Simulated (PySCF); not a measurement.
## C4H12NSi (charge +1): spin–spin coupling calculation

System: C4H12NSi, charge +1, SMILES [SiH3]CC1C[NH2+]C1.
Method: PBE0/aug-cc-pVDZ indirect spin-spin coupling, non-relativistic, gas phase (PySCF 2.14.0).

The geometry comes from this level: GFN2-xTB. Figures and captions count atoms from 1; the log counts them from 0 in places.

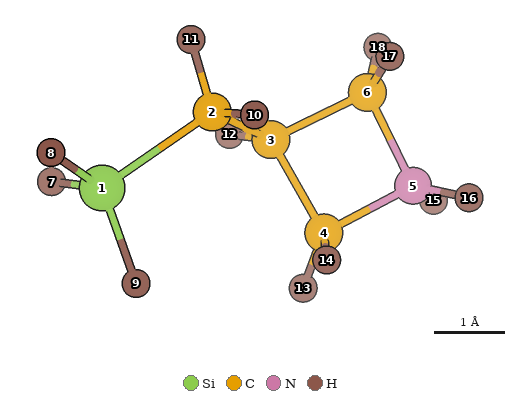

Fig. 1: The structure as given in the input (ball-and-stick view, seen at a tilt; atoms are numbered from 1 in the order of the input).

**Input file**
```
{"job": {"kind": "j", "xc": "PBE0", "basis": "aug-cc-pVDZ"}, "charge": 1, "multiplicity": 1}
Si     2.628168     0.285368     0.052510
C      0.957341     0.055772     0.986636
C     -0.131458    -0.533439     0.118890
C     -0.705070     0.376290    -0.984584
N     -2.097739     0.106772    -0.509448
C     -1.560524    -0.577616     0.706564
H      2.975576    -1.026791    -0.486181
H      3.591143     0.815650     1.003324
H      2.345924     1.218837    -1.043002
H      0.623155     1.008927     1.396543
H      1.117423    -0.608819     1.834651
H      0.184654    -1.502259    -0.265344
H     -0.530428     0.079421    -2.015937
H     -0.434894     1.422431    -0.853529
H     -2.615820    -0.524347    -1.126703
H     -2.683788     0.929358    -0.341155
H     -1.675160     0.038438     1.597351
H     -1.997263    -1.557675     0.884433
```

The first line tells a small driver script what to run in PySCF; the rest is the geometry in Å.

Run on 1 CPU thread, shared host.

Launched with:
```bash
OMP_NUM_THREADS=1 python <driver script> task.json out
```

**What the program printed**
```
coarse grid: 14472 points
cycle   1  E = -503.2041051142  dE =  8.441e-01  |g| = 3.736e-01  |ddm| = 1.181e+01
cycle   2  E = -503.1947984765  dE =  9.307e-03  |g| = 4.495e-01  |ddm| = 2.068e+00
cycle   3  E = -503.2443749558  dE = -4.958e-02  |g| = 4.668e-02  |ddm| = 9.702e-01
cycle   4  E = -503.2448567062  dE = -4.818e-04  |g| = 1.055e-02  |ddm| = 1.563e-01
cycle   5  E = -503.2448772736  dE = -2.057e-05  |g| = 5.041e-03  |ddm| = 3.904e-02
cycle   6  E = -503.2448835889  dE = -6.315e-06  |g| = 6.806e-04  |ddm| = 1.424e-02
final grid: 132216 points
cycle   7  E = -503.2586250467  dE = -5.158e-05  |g| = 8.751e-03  |ddm| = 3.780e-01
cycle   8  E = -503.2586164425  dE =  8.604e-06  |g| = 1.055e-02  |ddm| = 5.588e-02
cycle   9  E = -503.2586451132  dE = -2.867e-05  |g| = 5.711e-04  |ddm| = 2.636e-02
cycle  10  E = -503.2586451858  dE = -7.261e-08  |g| = 2.047e-04  |ddm| = 2.061e-03
cycle  11  E = -503.2586451952  dE = -9.427e-09  |g| = 4.719e-05  |ddm| = 6.857e-04
cycle  12  E = -503.2586451957  dE = -5.277e-10  |g| = 1.059e-05  |ddm| = 1.972e-04
```

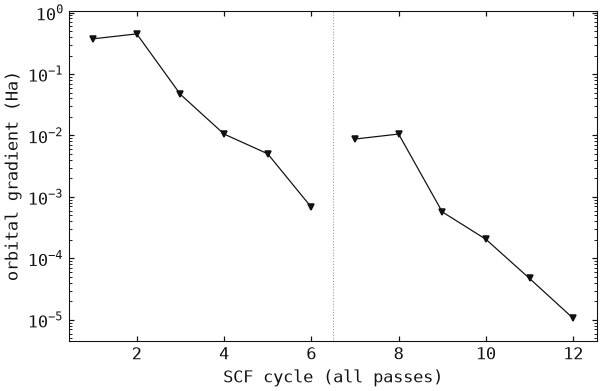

Fig. 2: Convergence of the self-consistent field: orbital gradient against the SCF cycle. The dotted line marks the change from a coarse to the final integration grid. The first 6 cycles use a coarse grid, the final grid takes over at cycle 7, and the field converges after 12 cycles in all.

```
converged SCF energy = -503.2586451957

Indirect spin-spin couplings (Hz)
  i      j    bonds     total        FC       PSO       DSO        SD
  0 Si   1 C    1    -46.328   -45.724     0.877    -0.084    -1.397
  0 Si   2 C    2      3.053     2.889     0.110    -0.019     0.073
  0 Si   3 C    3     -3.604    -3.605    -0.003    -0.013     0.018
  0 Si   5 C    3     -8.555    -8.481    -0.028     0.037    -0.083
  0 Si   6 H    1   -178.319  -178.708     0.621    -0.179    -0.053
  0 Si   7 H    1   -195.745  -196.075     0.609    -0.154    -0.125
  0 Si   8 H    1   -163.141  -163.481     0.532    -0.195     0.002
  0 Si   9 H    2      6.312     6.129     0.210     0.101    -0.128
  0 Si  10 H    2      7.767     7.588     0.214     0.104    -0.139
  0 Si  11 H    3     -2.300    -2.404     0.094    -0.040     0.050
  0 Si  12 H    4      0.217     0.166    -0.008     0.007     0.052
  0 Si  16 H    4      0.295     0.331    -0.092     0.136    -0.079
  1 C    2 C    1     83.411    83.830    -0.681     0.262         -
  1 C    3 C    2     -2.831    -2.755    -0.103     0.028         -
  1 C    4 N    3     -1.813    -1.863     0.023     0.021     0.006
  1 C    5 C    2     -3.909    -3.793    -0.137     0.021         -
  1 C    6 H    2     -0.163     0.010    -0.052    -0.120         -
  1 C    7 H    2      1.575     1.760    -0.042    -0.143         -
  1 C    8 H    2     -0.577    -0.403    -0.071    -0.103         -
  1 C    9 H    1    145.506   143.479     1.057     0.970         -
  1 C   10 H    1    145.706   143.778     1.008     0.920         -
  1 C   11 H    2     -1.709    -1.733     0.052    -0.029         -
  1 C   12 H    3      1.723     1.799     0.170    -0.246         -
  1 C   13 H    3      3.254     3.119    -0.080     0.215         -
  1 C   16 H    3      3.029     2.907    -0.057     0.179         -
  1 C   17 H    3      1.441     1.519     0.172    -0.250         -
  2 C    3 C    1     78.088    77.160     0.670     0.258         -
  2 C    4 N    2     -1.866    -1.982     0.080    -0.020     0.055
  2 C    5 C    1     75.855    74.924     0.679     0.252         -
  2 C    6 H    3      1.359     1.323    -0.085     0.120         -
  2 C    7 H    3      6.902     7.142     0.081    -0.322         -
  2 C    8 H    3      0.506     0.478    -0.047     0.075         -
  2 C    9 H    2     -5.205    -5.175    -0.057     0.027         -
  2 C   10 H    2     -5.711    -5.743    -0.008     0.039         -
  2 C   11 H    1    146.353   145.036     0.166     1.152         -
  2 C   12 H    2     -4.663    -4.801     0.260    -0.122         -
  2 C   13 H    2     -5.229    -5.463     0.276    -0.042         -
  2 C   14 H    3      0.979     1.145     0.172    -0.339         -
  2 C   15 H    3      4.393     4.655     0.289    -0.551         -
  2 C   16 H    2     -5.271    -5.489     0.284    -0.065         -
  2 C   17 H    2     -4.592    -4.722     0.268    -0.138         -
  3 C    4 N    1    -15.321   -13.244    -1.097    -0.096    -0.885
  3 C    5 C    2    -17.230   -17.014    -0.258     0.042         -
  3 C    7 H    4      0.622     0.781     0.082    -0.240         -
  3 C    8 H    4      0.520     0.328    -0.100     0.292         -
  3 C    9 H    3      1.196     1.159    -0.076     0.113         -
  3 C   10 H    3     12.516    12.632     0.267    -0.383         -
  3 C   11 H    2     -4.747    -4.837     0.162    -0.072         -
  3 C   12 H    1    144.161   143.481    -0.220     0.900         -
  3 C   13 H    1    144.154   143.441    -0.248     0.961         -
  3 C   14 H    2     -2.414    -2.610     0.537    -0.341         -
  3 C   15 H    2     -2.075    -2.249     0.572    -0.398         -
  3 C   16 H    3      0.532     0.734     0.082    -0.283         -
  3 C   17 H    3      4.298     4.533     0.244    -0.478         -
  4 N    5 C    1    -15.134   -13.056    -1.102    -0.095    -0.881
  4 N    7 H    5      0.163     0.118    -0.052     0.097     0.001
  4 N    8 H    5     -0.271    -0.273    -0.030     0.043    -0.012
  4 N    9 H    4      0.325     0.300    -0.022     0.027     0.021
  4 N   10 H    4      0.257     0.220    -0.093     0.127     0.002
  4 N   11 H    3     -0.639    -0.708    -0.066     0.101     0.035
  4 N   12 H    2      1.736     1.895    -0.224     0.080    -0.016
  4 N   13 H    2      1.964     2.151    -0.231     0.057    -0.013
  4 N   14 H    1    -82.897   -81.381    -1.385    -0.343     0.213
  4 N   15 H    1    -83.418   -81.925    -1.350    -0.338     0.195
  4 N   16 H    2      1.954     2.141    -0.237     0.065    -0.014
  4 N   17 H    2      1.769     1.927    -0.228     0.085    -0.016
  5 C    6 H    4     -0.451    -0.411     0.115    -0.155         -
  5 C    7 H    4      1.670     1.773     0.117    -0.220         -
  5 C    8 H    4     -0.408    -0.352     0.122    -0.178         -
  5 C    9 H    3      2.299     2.269    -0.088     0.119         -
  5 C   10 H    3      4.301     4.261    -0.017     0.057         -
  5 C   11 H    2     -4.491    -4.573     0.166    -0.084         -
  5 C   12 H    3      4.478     4.713     0.243    -0.478         -
  5 C   13 H    3      0.514     0.718     0.073    -0.277         -
  5 C   14 H    2     -2.395    -2.584     0.541    -0.352         -
  5 C   15 H    2     -2.072    -2.243     0.580    -0.409         -
  5 C   16 H    1    143.073   142.398    -0.239     0.914         -
  5 C   17 H    1    143.453   142.795    -0.206     0.863         -
  6 H    7 H    2      0.740     2.711     0.591    -2.561         -
  6 H    8 H    2     -0.229     1.381     0.473    -2.083         -
  6 H    9 H    3      5.184     6.483     0.947    -2.246         -
  6 H   10 H    3      0.844     1.020     0.148    -0.324         -
  6 H   11 H    4      0.596    -0.046    -0.820     1.462         -
  6 H   13 H    5     -0.416    -0.007     0.276    -0.684         -
  6 H   14 H    6     -0.154    -0.003     0.458    -0.609         -
  6 H   15 H    6     -0.324    -0.005     0.694    -1.012         -
  6 H   16 H    5     -0.254     0.055     0.562    -0.871         -
  7 H    8 H    2     -0.603     1.222     0.543    -2.369         -
  7 H    9 H    3      0.507     0.651     0.080    -0.225         -
  7 H   10 H    3      1.158     1.288     0.095    -0.226         -
  7 H   11 H    4     -0.856     0.067     0.441    -1.364         -
  7 H   12 H    5     -0.654     0.050     0.414    -1.118         -
  7 H   13 H    5     -0.550    -0.024     0.099    -0.625         -
  7 H   14 H    6     -0.470    -0.022     0.629    -1.077         -
  7 H   15 H    6     -0.252     0.098     0.478    -0.829         -
  7 H   16 H    5     -0.337    -0.078     0.313    -0.572         -
  7 H   17 H    5     -0.433    -0.045     0.526    -0.915         -
  8 H    9 H    3      1.018     1.135     0.073    -0.190         -
  8 H   10 H    3      5.605     6.912     0.953    -2.259         -
  8 H   11 H    4     -0.307    -0.103     0.171    -0.376         -
  8 H   12 H    5      0.679     0.210    -0.415     0.885         -
  8 H   13 H    5      0.796     0.016    -1.003     1.783         -
  8 H   16 H    5     -0.184     0.004     0.462    -0.650         -
  8 H   17 H    5     -0.329    -0.031     0.689    -0.986         -
  9 H   10 H    2    -14.167   -14.197     1.804    -1.774         -
  9 H   11 H    3      9.217     9.974     1.862    -2.619         -
  9 H   12 H    4     -0.519    -0.172     1.011    -1.358         -
  9 H   13 H    4      0.345    -0.280    -1.134     1.759         -
  9 H   14 H    5     -0.257     0.139     1.260    -1.656         -
  9 H   16 H    4      0.295    -0.290    -1.170     1.756         -
  9 H   17 H    4     -0.504    -0.176     0.977    -1.305         -
 10 H   11 H    3      2.776     2.606     0.240    -0.070         -
 10 H   12 H    4     -0.303     0.149     1.208    -1.660         -
 10 H   13 H    4     -0.605    -0.241     1.075    -1.439         -
 10 H   14 H    5     -0.345     0.010     1.136    -1.491         -
 10 H   15 H    5     -0.312     0.000     1.002    -1.314         -
 10 H   17 H    4     -0.248    -0.245     0.216    -0.219         -
 11 H   12 H    3      6.863     6.621    -0.045     0.286         -
 11 H   13 H    3      6.107     6.773     1.678    -2.344         -
 11 H   14 H    4     -0.440    -0.308     0.394    -0.527         -
 11 H   15 H    4     -1.600    -0.867     1.945    -2.678         -
 11 H   16 H    3      5.730     6.418     1.683    -2.371         -
 11 H   17 H    3      6.598     6.390    -0.025     0.232         -
 12 H   13 H    2    -11.980   -11.509     1.730    -2.201         -
 12 H   14 H    3      6.360     6.188     0.074     0.097         -
 12 H   15 H    3      1.417     2.073     1.822    -2.478         -
 12 H   16 H    4     -1.348    -0.632     1.705    -2.421         -
 12 H   17 H    4      0.964     1.403     1.184    -1.624         -
 13 H   14 H    3      6.028     6.825     2.248    -3.045         -
 13 H   15 H    3      6.666     6.484     0.075     0.107         -
 13 H   16 H    4     -0.233    -0.133     0.332    -0.432         -
 13 H   17 H    4     -1.356    -0.643     1.700    -2.413         -
 14 H   15 H    2    -13.571   -12.827     3.359    -4.103         -
 14 H   16 H    3      6.007     6.830     2.264    -3.087         -
 14 H   17 H    3      6.443     6.291     0.089     0.063         -
 15 H   16 H    3      6.610     6.459     0.102     0.049         -
 15 H   17 H    3      1.410     2.087     1.838    -2.515         -
 16 H   17 H    2    -12.132   -11.588     1.780    -2.325         -
```

**Summary**

- outcome: converged
- total energy: −503.258645 hartree
- HOMO: −12.28 eV
- LUMO: −4.84 eV
- wall time: 68 s
- peak memory: 0.96 GiB

**Notes**

Settings chosen away from the usual ones: PBE0/aug-cc-pVDZ.

Hardware: one thread of Arm Neoverse V1. The machine was shared with other jobs.
